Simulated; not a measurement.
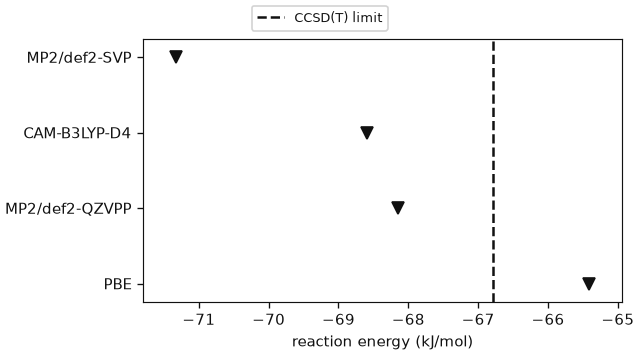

Electronic reaction energy of C₂H₃BCl₂ (ClB1CC1Cl) + AlN₂H₅S ([NH2][Al]([NH2])[SH]) → C₂H₄BClS (SB1CC1Cl) + AlN₂H₄Cl ([NH2][Al]([NH2])[Cl]) (SMILES in brackets) at several levels (functionals in def2-TZVPP unless a basis is named), isolated molecules at PBE0-D4 triple-zeta geometries, minima by their frequencies, no zero-point or thermal terms. The line is frozen-core CCSD(T) at the basis limit (MP2 extrapolated from triple and quadruple zeta, plus CCSD(T) less MP2 in a smaller set). No dispersion term is added to PBE. The distance of MP2/def2-SVP and MP2/def2-QZVPP to the limit includes basis error.

Q: What range do the values span, the line included?

A: From −71.3 kJ/mol (MP2/def2-SVP) to −65.4 kJ/mol (PBE).

Q: Give the values.

A:
| level | kJ/mol | less CCSD(T) limit |
| --- | --- | --- |
| MP2/def2-SVP | −71.3 | −4.5 |
| CAM-B3LYP-D4 | −68.6 | −1.8 |
| MP2/def2-QZVPP | −68.2 | −1.4 |
| PBE | −65.4 | 1.4 |
| CCSD(T) limit | −66.8 | 0.0 |
